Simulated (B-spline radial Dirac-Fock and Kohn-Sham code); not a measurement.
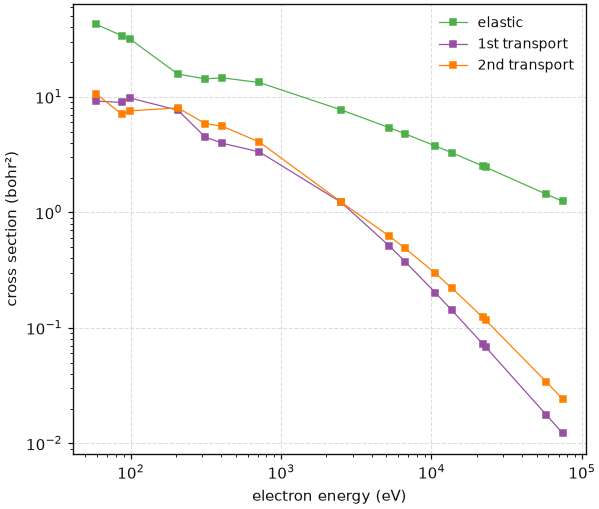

**Figure.** Integrated elastic and transport cross sections for electrons against energy. Species: neutral mendelevium. Level of theory: Dirac partial waves in the static Dirac–Fock field with Furness–McCarthy exchange, no polarisation or absorption; calculated with a B-spline radial code.

Describe what the figure shows.

The elastic and first transport cross sections are 42.5 and 9.18 bohr² at 58.8 eV, 5.41 and 0.512 bohr² at 5.24 keV and 1.25 and 0.0122 bohr² at 74.5 keV. Their ratio goes from 4.6 through a lowest value of 2.1 at 206 eV and then grows to 100 as the scattering turns forward. The model is rough under about 200 eV.
